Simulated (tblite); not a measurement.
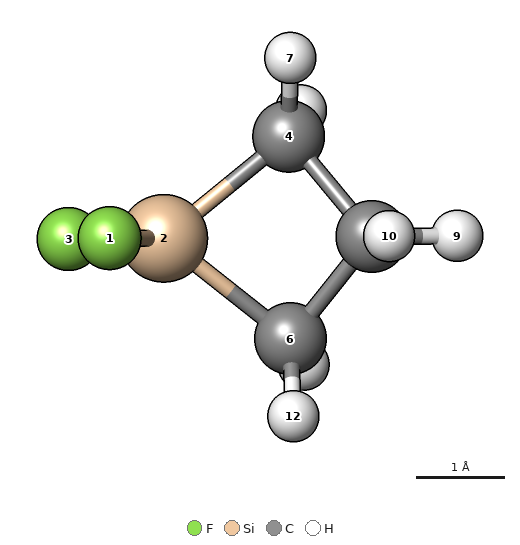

**Figure 1.** The structure as given in the input (ball-and-stick view, seen at a tilt; atoms are numbered from 1 in the order of the input). Bond lengths as drawn: C–C 1.56 Å, C–H 1.08 to 1.10 Å, C–Si 1.86 Å and F–Si 1.59 to 1.60 Å.

Geometry relaxation, with input and output: C3H6F2Si

The run: geometry relaxation of C3H6F2Si. Method and program: GFN2-xTB geometry optimisation, gas phase (tblite 0.8.0).

**Input file**
```
{"job": {"xc": "GFN2-xTB", "basis": "xTB", "kind": "relax"}, "charge": 0, "multiplicity": 1}
F      1.890400    -0.552300     1.457300
Si     1.285400    -0.182600     0.019900
F      2.368600    -0.111700    -1.136500
C     -0.293500    -1.066600    -0.407300
C     -1.072000     0.089600     0.303900
C      0.018100     1.179700     0.039700
H     -0.443900    -2.054600     0.048200
H     -0.469400    -1.139400    -1.471300
H     -2.037300     0.313600    -0.159600
H     -1.273700    -0.090900     1.368800
H     -0.081700     1.687600    -0.922900
H      0.110100     1.926700     0.833800
```

The first line tells a small driver script what to run in tblite; the rest is the geometry in Å.

Run as:
```bash
OMP_NUM_THREADS=1 python <driver script> task.json out
```

**Output**
```
step      E/eV     max force
  0    -564.69440    1.577
  1    -564.76048    0.689
  2    -564.80692    0.594
  3    -564.86114    0.524
  4    -564.88003    0.401
  5    -564.89995    0.395
  6    -564.91687    0.343
  7    -564.93544    0.382
  8    -564.95019    0.301
  9    -564.95783    0.237
 10    -564.96098    0.169
 11    -564.96337    0.202
 12    -564.96630    0.215
 13    -564.96920    0.169
 14    -564.97098    0.119
 15    -564.97186    0.113
 16    -564.97270    0.124
 17    -564.97420    0.148
 18    -564.97654    0.191
 19    -564.97954    0.216
 20    -564.98276    0.177
 21    -564.98637    0.177
 22    -564.99110    0.238
 23    -564.99682    0.232
 24    -565.00097    0.211
 25    -565.00340    0.129
 26    -565.00575    0.160
 27    -565.00821    0.186
 28    -565.01068    0.150
 29    -565.01265    0.093
 30    -565.01379    0.108
 31    -565.01505    0.106
 32    -565.01657    0.096
 33    -565.01808    0.076
 34    -565.01915    0.065
 35    -565.01985    0.060
 36    -565.02051    0.059
 37    -565.02113    0.106
 38    -565.02183    0.092
 39    -565.02262    0.052
 40    -565.02333    0.060
 41    -565.02363    0.059
 42    -565.02456    0.051
 43    -565.02504    0.043
 44    -565.02526    0.024
 45    -565.02531    0.011
 46    -565.02532    0.007
 47    -565.02533    0.005
 48    -565.02533    0.004
 49    -565.02533    0.003
 50    -565.02534    0.004
 51    -565.02534    0.003
 52    -565.02534    0.003
```

**Trajectory as extended XYZ (Å, eV, eV/Å), 9 of the 12 frames kept, from step=0 to step=52**
```
12
Properties=species:S:1:pos:R:3:forces:R:3 step=0 energy=-564.69440
F     1.8904   -0.5523    1.4573    0.3090  -0.0060  -0.1780
Si    1.2854   -0.1826    0.0199    0.1520   0.0060  -0.0770
F     2.3686   -0.1117   -1.1365    0.8530  -0.0740  -0.1980
C    -0.2935   -1.0666   -0.4073   -0.4600  -0.9040   1.2070
C    -1.0720    0.0896    0.3039   -0.1400   0.2330  -1.0980
C     0.0181    1.1797    0.0397   -0.2900   0.5320   1.0390
H    -0.4439   -2.0546    0.0482   -0.2250   0.2100  -0.2720
H    -0.4694   -1.1394   -1.4713   -0.2810   0.0780  -0.0310
H    -2.0373    0.3136   -0.1596    0.1320  -0.0020  -0.0340
H    -1.2737   -0.0909    1.3688    0.4400   0.0020  -0.3990
H    -0.0817    1.6876   -0.9229   -0.2300  -0.1320   0.2940
H     0.1101    1.9267    0.8338   -0.2600   0.0570  -0.2520
12
Properties=species:S:1:pos:R:3:forces:R:3 step=4 energy=-564.88003
F     1.9344   -0.5515    1.4267    0.2280   0.0390  -0.3270
Si    1.2990   -0.1789   -0.0057    0.0320  -0.0140  -0.0780
F     2.4508   -0.1235   -1.1305    0.0680  -0.0740   0.3610
C    -0.3149   -1.0926   -0.3622    0.2100   0.0840  -0.2220
C    -1.0785    0.1001    0.2555   -0.0080  -0.0540   0.2030
C     0.0025    1.1904    0.0854    0.1900  -0.0650  -0.1660
H    -0.4893   -2.0803    0.0497   -0.2010   0.0690   0.1120
H    -0.4962   -1.1367   -1.4345   -0.0990  -0.1160  -0.0080
H    -2.0443    0.3204   -0.1860   -0.0130   0.0430  -0.1930
H    -1.2278   -0.0863    1.3107   -0.1270  -0.0340   0.2650
H    -0.1070    1.6763   -0.8789   -0.0660   0.1660  -0.0470
H     0.0725    1.9618    0.8440   -0.2130  -0.0440   0.0990
12
Properties=species:S:1:pos:R:3:forces:R:3 step=14 energy=-564.97098
F     2.0767   -0.5496    1.3244   -0.0340   0.0140  -0.0470
Si    1.3052   -0.1752   -0.0334   -0.0230  -0.0080  -0.0210
F     2.5560   -0.1539   -1.0368   -0.0370   0.0130  -0.0310
C    -0.3253   -1.0900   -0.3685    0.0330  -0.0520   0.0560
C    -1.0920    0.1034    0.2457   -0.0230   0.0030  -0.0120
C    -0.0072    1.1919    0.0808    0.0380   0.0260   0.0450
H    -0.5279   -2.0515    0.0968    0.0200   0.0300   0.0050
H    -0.5482   -1.1829   -1.4298    0.0130  -0.0470   0.0070
H    -2.0433    0.3293   -0.2282    0.0050   0.0230  -0.1170
H    -1.2778   -0.0781    1.3008   -0.0250  -0.0140   0.0810
H    -0.1422    1.7278   -0.8574    0.0240   0.0330   0.0330
H     0.0272    1.9280    0.8796    0.0090  -0.0220   0.0030
12
Properties=species:S:1:pos:R:3:forces:R:3 step=18 energy=-564.97654
F     2.0852   -0.5471    1.3059    0.0060  -0.0150   0.0540
Si    1.3012   -0.1751   -0.0420    0.0230   0.0330  -0.0120
F     2.5507   -0.1508   -1.0450   -0.0190   0.0160  -0.0840
C    -0.3240   -1.0935   -0.3600   -0.0800   0.0670  -0.0570
C    -1.1033    0.1060    0.2406    0.0680  -0.0090   0.0290
C    -0.0052    1.1920    0.0887   -0.0790  -0.0380  -0.0300
H    -0.5124   -2.0484    0.1149   -0.0360  -0.0780   0.0810
H    -0.5475   -1.2061   -1.4207    0.0020  -0.0270   0.0410
H    -2.0444    0.3364   -0.2637    0.1630  -0.0330   0.0480
H    -1.3029   -0.0747    1.3007   -0.0410   0.0430  -0.1810
H    -0.1366    1.7453   -0.8401    0.0080   0.0160   0.0320
H     0.0403    1.9153    0.8949   -0.0160   0.0240   0.0780
12
Properties=species:S:1:pos:R:3:forces:R:3 step=28 energy=-565.01068
F     2.1865   -0.5423    1.1996    0.0470  -0.0050  -0.0200
Si    1.3106   -0.1670   -0.0913   -0.0210   0.0400   0.0090
F     2.4690   -0.1061   -1.1988   -0.0410   0.0000  -0.0010
C    -0.3113   -1.1211   -0.3000   -0.1280   0.0310  -0.0590
C    -1.1176    0.1248    0.1575   -0.0430  -0.0010   0.0250
C     0.0118    1.1912    0.1535   -0.1230   0.0010  -0.0230
H    -0.4609   -1.9939    0.3262   -0.0140  -0.0550   0.0740
H    -0.5727   -1.4154   -1.3153    0.0860   0.0250   0.0170
H    -1.9366    0.3709   -0.5184    0.0710  -0.0150   0.0460
H    -1.5324   -0.0142    1.1581    0.0880   0.0140  -0.1210
H    -0.1111    1.8982   -0.6652    0.0820  -0.0440   0.0080
H     0.0658    1.7741    1.0681   -0.0040   0.0100   0.0450
12
Properties=species:S:1:pos:R:3:forces:R:3 step=33 energy=-565.01808
F     2.2474   -0.5402    1.1410    0.0340   0.0070  -0.0410
Si    1.3055   -0.1610   -0.1029    0.0060  -0.0400   0.0350
F     2.4051   -0.0837   -1.2686   -0.0380   0.0030   0.0150
C    -0.3146   -1.1324   -0.2702    0.0420   0.0160   0.0350
C    -1.1256    0.1338    0.1118    0.0120   0.0100  -0.0060
C     0.0084    1.1893    0.1866    0.0490  -0.0190   0.0140
H    -0.4530   -1.9554    0.4296   -0.0100   0.0280  -0.0700
H    -0.5620   -1.5029   -1.2626    0.0270   0.0030   0.0340
H    -1.8777    0.3854   -0.6298   -0.0430   0.0050  -0.0190
H    -1.6114    0.0135    1.0750   -0.0660  -0.0050   0.0350
H    -0.0780    1.9531   -0.5827    0.0100  -0.0170   0.0160
H     0.0572    1.6998    1.1466   -0.0230   0.0090  -0.0480
12
Properties=species:S:1:pos:R:3:forces:R:3 step=37 energy=-565.02113
F     2.3158   -0.5391    1.0869    0.0630  -0.0210   0.0490
Si    1.3058   -0.1644   -0.0992    0.0030   0.0280   0.0010
F     2.3472   -0.0675   -1.3129    0.0120   0.0050  -0.0510
C    -0.3118   -1.1344   -0.2445   -0.0220   0.0310  -0.0180
C    -1.1317    0.1429    0.0763   -0.0210  -0.0140   0.0510
C     0.0122    1.1824    0.2113   -0.0380  -0.0290  -0.0120
H    -0.4577   -1.9158    0.4932   -0.0150  -0.0970   0.0400
H    -0.5459   -1.5626   -1.2146   -0.0060   0.0090  -0.0400
H    -1.8413    0.3956   -0.7082    0.0450   0.0000  -0.0130
H    -1.6781    0.0344    1.0106   -0.0370   0.0140  -0.0200
H    -0.0496    1.9844   -0.5184   -0.0040   0.0070  -0.0320
H     0.0363    1.6435    1.1935    0.0210   0.0660   0.0470
12
Properties=species:S:1:pos:R:3:forces:R:3 step=47 energy=-565.02533
F     2.3784   -0.5404    1.0502    0.0020   0.0010   0.0010
Si    1.3080   -0.1661   -0.0846   -0.0010  -0.0020   0.0020
F     2.2890   -0.0537   -1.3489   -0.0040   0.0010   0.0020
C    -0.3116   -1.1400   -0.2187    0.0020  -0.0010   0.0000
C    -1.1339    0.1452    0.0639   -0.0010  -0.0010   0.0010
C     0.0115    1.1774    0.2374    0.0000   0.0010  -0.0010
H    -0.4689   -1.9147    0.5278   -0.0010  -0.0030  -0.0030
H    -0.5330   -1.5804   -1.1876   -0.0010  -0.0030   0.0000
H    -1.7881    0.3999   -0.7665    0.0000   0.0000   0.0010
H    -1.7399    0.0528    0.9620    0.0020   0.0010  -0.0020
H    -0.0355    1.9875   -0.4861    0.0010   0.0050   0.0000
H     0.0250    1.6318    1.2250    0.0010   0.0020   0.0000
12
Properties=species:S:1:pos:R:3:forces:R:3 step=52 energy=-565.02534
F     2.3792   -0.5402    1.0505    0.0010   0.0000   0.0010
Si    1.3078   -0.1665   -0.0834    0.0000   0.0010   0.0010
F     2.2874   -0.0535   -1.3486    0.0020   0.0000  -0.0020
C    -0.3116   -1.1402   -0.2187   -0.0010  -0.0010   0.0000
C    -1.1337    0.1450    0.0641    0.0010   0.0010  -0.0010
C     0.0116    1.1776    0.2373    0.0010   0.0000   0.0000
H    -0.4696   -1.9159    0.5265   -0.0010  -0.0010   0.0010
H    -0.5326   -1.5801   -1.1880    0.0010   0.0000  -0.0020
H    -1.7881    0.3997   -0.7660   -0.0020   0.0000  -0.0010
H    -1.7393    0.0528    0.9624   -0.0010   0.0000   0.0020
H    -0.0349    1.9875   -0.4866    0.0010  -0.0010   0.0000
H     0.0249    1.6331    1.2244   -0.0010  -0.0010   0.0000
```

**Results in brief**

| quantity | value |
| --- | --- |
| outcome | converged |
| total energy | −565.0253 eV |
| hardware | 1 CPU thread, shared host |
| peak memory | 0.18 GiB |

Time and hardware: the GFN2-xTB geometry optimisation behind this (12 atoms in its input) needed 0.29 s on one thread of Arm Neoverse V1. The machine was shared with other jobs.
